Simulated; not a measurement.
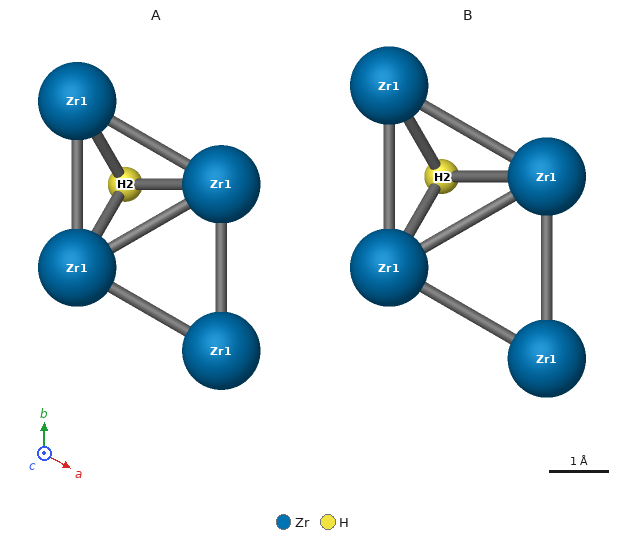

Two geometries of solid ZrH (a generated structure, set up in P-6m2) (coarse preliminary run), drawn at one scale. One is the start of a relaxation, the other its converged end. A ball-and-stick model of the cell of the calculation, seen along the c axis.

The calculation used an electronic-structure code, DFT PBE, scalar-relativistic, plane waves, PAW. (plane-wave cutoff 420 eV; k-point mesh 6 × 6 × 6; occupations gaussian; smearing width 0.1 eV; no spin polarisation; cell and atoms relaxed; force threshold 0.04 eV/Å; at most 70 steps)

Which of the two is the end point?

Structure B is the relaxed one. Over 3 accepted moves (4 points after the start) the energy falls by 264 meV per atom. All forces vanish by symmetry, so only the cell relaxes. The pressure goes from 37.27 to −0.04 GPa. At 1 point the geometry stayed and the basis and grid were re-selected for the new cell (energy shift of 3.0 meV per atom at most each time). The atoms keep their places relative to the cell (all moves are under 0.005 Å). The volume changes by +25.6 %, with a = b 2.866 → 3.135 Å (+9.4 %), c 2.807 → 2.947 Å (+5.0 %). Among the contacts that change: Zr1–Zr1 2.866 → 3.135 Å, Zr1–H2 2.170 → 2.334 Å, Zr1–Zr1 (another image) 2.807 → 2.947 Å. Among the angles between lasting bonds that change: Zr1–H2–Zr1 80.6° → 78.3°. The space group stays P-6m2 (No. 187).

Limits of the set-up: the k-point mesh is coarse for a cell with partly filled bands.

The PBE cell relaxation behind this (2 atoms in its input) took 5.1 s of wall time on one thread of Arm Neoverse V1, with a peak memory of 0.28 GiB. Launch command: `dft run input.yaml --threads 1 --pin off --max-ram 2560MiB --backend cpu --events-out ev --progress --plain --runs-dir out`. The host was shared, so the time is rough. The program was a development build.
